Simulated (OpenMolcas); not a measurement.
## Single-point calculation of GaCl

- system: GaCl
- method: HF/pc-1, RHF (OpenMolcas 26.06)

The geometry comes from this level: PBE0-D4/def2-TZVP.

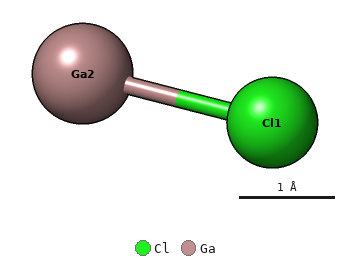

The input geometry (ball-and-stick view, seen at a tilt; atoms are numbered from 1 in the order of the input). Sticks mark near contacts. Bond lengths as drawn: Cl–Ga 2.22 Å.

## Input file
```
* ClGa Hartree-Fock

&GATEWAY
 Coord
 2
 bohr
 Cl     0.00000000     0.00000000    -0.04452195
 Ga     0.00000000     0.00000000     4.14258202
 Basis
 pc-1
 Group
 NoSym

&SEWARD

&SCF
 PrOrbitals
 1 1
```

Run on 1 thread of Arm Neoverse V1, 24 GiB of memory available, shared host.

Run as:
```bash
export MOLCAS_MEM=1860
pymolcas step1.inp > step1.log
```

## What the program printed
```
--- Start Module: gateway ---

                                              &GATEWAY

                       available to each process: 1.9 GB of memory, 1 thread

++    Symmetry information:
      ---------------------

                    Character Table for C1

                             E
                    a        1  x, y, xy, Rz, z, xz, Ry, yz, Rx, I
--

++    Basis set information:
      ----------------------

      Basis set label: CL.PC-1.........

      Electronic valence basis set:
      ------------------
      Associated Effective Charge  17.000000 au
      Associated Actual Charge     17.000000 au
      Nuclear Model: Point charge

      Shell  nPrim  nBasis  Cartesian Spherical Contaminant
         s      11       4        X
         p       8       3        X
         d       1       1                 X

      Basis set label: GA.PC-1.........

      Electronic valence basis set:
      ------------------
      Associated Effective Charge  31.000000 au
      Associated Actual Charge     31.000000 au
      Nuclear Model: Point charge

      Shell  nPrim  nBasis  Cartesian Spherical Contaminant
         s      12       5        X
         p      10       4        X
         d       7       2                 X
--

++    Molecular structure info:
      -------------------------

                    ************************************************
                    **** Cartesian Coordinates / bohr, angstrom ****
                    ************************************************

     Center  Label                x              y              z                     x              y              z
        1      CL1              0.000000       0.000000      -0.044522              0.000000       0.000000      -0.023560
        2      GA2              0.000000       0.000000       4.142582              0.000000       0.000000       2.192160
--

            Nuclear Potential Energy            125.86264964 au

--- Stop Module: gateway /rc=_RC_ALL_IS_WELL_ ---

--- Start Module: seward ---

                                              &SEWARD

                       available to each process: 1.9 GB of memory, 1 thread

               SEWARD will generate:
                  Multipole Moment integrals up to order  2
                  Kinetic Energy integrals
                  Nuclear Attraction integrals (point charge)
                  One-Electron Hamiltonian integrals
                  Velocity integrals
                  Orbital angular momentum around (  0.0000   0.0000   2.7333 )
                  Velocity quadrupole around (  0.0000   0.0000   2.7333 )
                  Two-Electron Repulsion integrals

                   Integrals are discarded if absolute value <: 1.00E-14
                   Integral cutoff threshold is set to       <: 1.00E-16

            Nuclear Potential Energy            125.86264964 au

      Basis set specifications :
      Symmetry species         a
      Basis functions           45

--- Stop Module: seward /rc=_RC_ALL_IS_WELL_ ---

--- Start Module: scf ---

                                                &SCF

                       available to each process: 1.9 GB of memory, 1 thread

++    Input section:
      --------------

      Header of the integral files:

      Cartesian coordinates in angstrom:
      -----------------------------------------------------
      No.  Label        X            Y            Z
      -----------------------------------------------------
       1   CL1        0.00000000   0.00000000  -0.02356000
       2   GA2        0.00000000   0.00000000   2.19216000
      -----------------------------------------------------
      Nuclear repulsion energy =  125.86264964
--

++    Orbital specifications:
      -----------------------

      Symmetry species               1
                                     a
      Frozen orbitals                0
      Occupied orbitals             24
      Secondary orbitals            21
      Deleted orbitals               0
      Total number of orbitals      45
      Number of basis functions     45
--

      Molecular charge                           0.000

++    Optimization specifications:
      ----------------------------

      SCF Algorithm: Conventional
      Minimized density differences are used
      Number of density matrices in core                 5
      Maximum number of NDDO SCF iterations            400
      Maximum number of HF SCF iterations              400
      Threshold for SCF energy change             1.00E-09
      Threshold for density matrix                1.00E-04
      Threshold for Fock matrix                   1.50E-04
      Threshold for linear dependence             1.00E-09
      Threshold at which DIIS is turned on        1.50E-01
      Maximum depth in the DIIS procedure                5
      Maximum depth in the BFGS Hessian update          30
      Threshold at which QNR/C2DIIS is turned on  7.50E-02
      Threshold for Norm(delta) (QNR/C2DIIS)      1.00E-03
      All orbitals punched on: SCFORB
--

      Input vectors read from INPORB
      Orbital file label: *Guess orbitals

++ Convergence information
                                   SCF        iterations: Energy and convergence statistics

Iter     Tot. SCF        One-elec.       Two-elec.     Energy      Max Dij or  Max Fij      DNorm      TNorm      AccCon     Time
         Energy          Energy          Energy        Change      Delta Norm                                                in Sec.

 The total and one-electron energies are shifted by a value of      2000. a.u.

   1  -382.647041223 -1572.755409438  1064.245718570   0.00E+00    1.06E-01*   1.89E-01*    9.86E+00   2.62E+02   None         0.
   2  -382.694206933 -1572.006736441  1063.449879864  -4.72E-02*   5.17E-02*   1.29E-02*    7.73E-01   2.62E+02   EDIIS        0.
   3  -382.697623462 -1572.039886789  1063.479613683  -3.42E-03*   1.25E-02*   4.95E-03*    2.27E-01   2.62E+02   c2DIIS       0.
   4  -382.698120433 -1571.969057630  1063.408287553  -4.97E-04*   5.62E-03*   1.69E-03*    3.81E-02   2.62E+02   QNRc2DIIS    0.
   5  -382.698171797 -1571.984981828  1063.424160386  -5.14E-05*   4.07E-03*   6.66E-04*    9.10E-03   2.62E+02   QNRc2DIIS    0.
   6  -382.698183752 -1571.969785506  1063.408952109  -1.20E-05*   4.08E-04    1.45E-04     3.42E-03   2.62E+02   QNRc2DIIS    0.
   7  -382.698184147 -1571.973572667  1063.412738876  -3.95E-07*   2.08E-04    5.47E-05     5.64E-04   2.62E+02   QNRc2DIIS    0.
   8  -382.698184190 -1571.973857714  1063.413023879  -4.33E-08*   1.33E-05    3.21E-06     9.98E-05   2.62E+02   QNRc2DIIS    0.
   9  -382.698184190 -1571.973876271  1063.413042436  -2.26E-10    1.32E-06    4.25E-07     1.38E-05   2.62E+02   QNRc2DIIS    0.

       Convergence after   9 Iterations
--

 *****************************************************************************************************************************
 *                                             SCF/KS-DFT Program, Final results                                             *
 *                                                       Final Results                                                       *
 *****************************************************************************************************************************

::    Total SCF energy                              -2382.6981841904
      One-electron energy                           -3571.9738762707
      Two-electron energy                            1063.4130424361
      Nuclear repulsion energy                        125.8626496442
      Kinetic energy (interpolated)                  2385.0547673746
      Virial theorem                                    0.9990119375
      Total spin, S(S+1)                                0.0000000000
      Total spin, S                                     0.0000000000
      Max non-diagonal density matrix element           0.0000013291
      Max non-diagonal Fock matrix element              0.0000000877

      All orbitals with orbital energies smaller than  E(LUMO)+0.5 are printed

++    Molecular orbitals:
      -------------------

      Title: SCF orbitals

      Molecular orbitals for symmetry species 1: a

          Orbital            1         2         3         4         5         6         7         8         9        10
          Energy         -378.7519 -104.7609  -48.1522  -42.4837  -42.4837  -42.4829  -10.5125   -7.9832   -7.9816   -7.9816
          Occ. No.          2.0000    2.0000    2.0000    2.0000    2.0000    2.0000    2.0000    2.0000    2.0000    2.0000

          Orbital           11        12        13        14        15        16        17        18        19        20
          Energy           -6.4333   -4.5232   -4.5232   -4.5203   -1.2350   -1.2329   -1.2329   -1.2297   -1.2297   -1.0488
          Occ. No.          2.0000    2.0000    2.0000    2.0000    2.0000    2.0000    2.0000    2.0000    2.0000    2.0000

          Orbital           21        22        23        24        25        26        27        28        29        30
          Energy           -0.5458   -0.4451   -0.4451   -0.3549    0.0312    0.0312    0.1184    0.3622    0.3622    0.3693
          Occ. No.          2.0000    2.0000    2.0000    2.0000    0.0000    0.0000    0.0000    0.0000    0.0000    0.0000

          Orbital           31        32        33        34        35        36
          Energy            0.3706    0.3706    0.3980    0.4123    0.4123    0.4940
          Occ. No.          0.0000    0.0000    0.0000    0.0000    0.0000    0.0000

--

++    Molecular charges:
      ------------------

      Mulliken charges per centre and basis function type
      ---------------------------------------------------

                CL1     GA2
      1s       2.0003  2.0000
      2s       2.0073  2.0008
      2px      2.0041  2.0000
      2pz      2.0041  2.0000
      2py      2.0041  2.0000
      3s       0.8571  1.9985
      3px      1.0579  2.0003
      3pz      0.9996  2.0012
      3py      1.0579  2.0003
      4s       0.0000  0.6786
      3d2+     0.0000  2.0039
      3d1+     0.0000  2.0041
      3d0      0.0000  2.0039
      3d1-     0.0000  2.0041
      3d2-     0.0000  2.0039
      4px      0.0000  0.0304
      4pz      0.0000  0.2927
      4py      0.0000  0.0304
      *s       1.0764  1.2249
      *px      0.8399  0.0340
      *pz      0.7012  0.1167
      *py      0.8399  0.0340
      *d2+     0.0000 -0.0039
      *d1+     0.0022  0.0271
      *d0      0.0078  0.0288
      *d1-     0.0022  0.0271
      *d2-     0.0000 -0.0039
      Total   17.4620 30.5380

      N-E     -0.4620  0.4620

      Total electronic charge=   48.000000

      Total            charge=   -0.000000
--

++    Molecular properties:
      ---------------------

      Charge (e):
                      =   -0.0000
      Dipole Moment (debye):
      Origin of the operator (angstrom)=    0.0000    0.0000    1.4464
                   X=  3.1072E-15               Y= -1.0234E-14               Z=  2.8040E+00           Total=  2.8040E+00
      Quadrupole Moment (debye*angstrom):
      Origin of the operator (angstrom)=    0.0000    0.0000    1.4464
                  XX= -2.7845E+01              XY=  7.1757E-15              XZ=  9.5670E-15              YY= -2.7845E+01
                  YZ= -1.0170E-14              ZZ= -3.4741E+01
      In traceless form (debye*angstrom)
                  XX=  3.4477E+00              XY=  1.0764E-14              XZ=  1.4350E-14              YY=  3.4477E+00
                  YZ= -1.5255E-14              ZZ= -6.8953E+00
--

--- Stop Module: scf /rc=_RC_ALL_IS_WELL_ ---

.##################.
.# Happy landing! #.
.##################.

    Timing: Wall=1.60 User=1.22 System=0.38
```

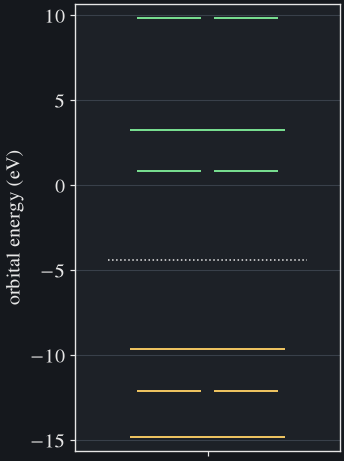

Orbital energies near the frontier; the dotted line parts filled from empty levels, and levels within 0.02 eV of each other stand side by side. Highest filled −9.66 eV, lowest empty 0.85 eV, 10.51 eV apart.

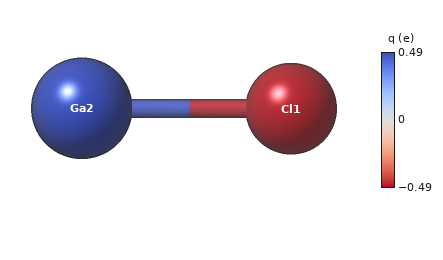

Mulliken charges, as the colour of each atom (ball-and-stick view, seen at a tilt; atoms are numbered from 1 in the order of the input). By element: Cl −0.46 and Ga +0.46 e.

## Summary

| quantity | value |
| --- | --- |
| outcome | converged |
| total energy | −2382.698184 hartree |
| basis functions | 45 |
| HOMO | −9.66 eV |
| LUMO | 0.85 eV |
| dipole moment | 2.80 debye |
| wall time | 1.8 s |
| peak memory | 0.38 GiB |
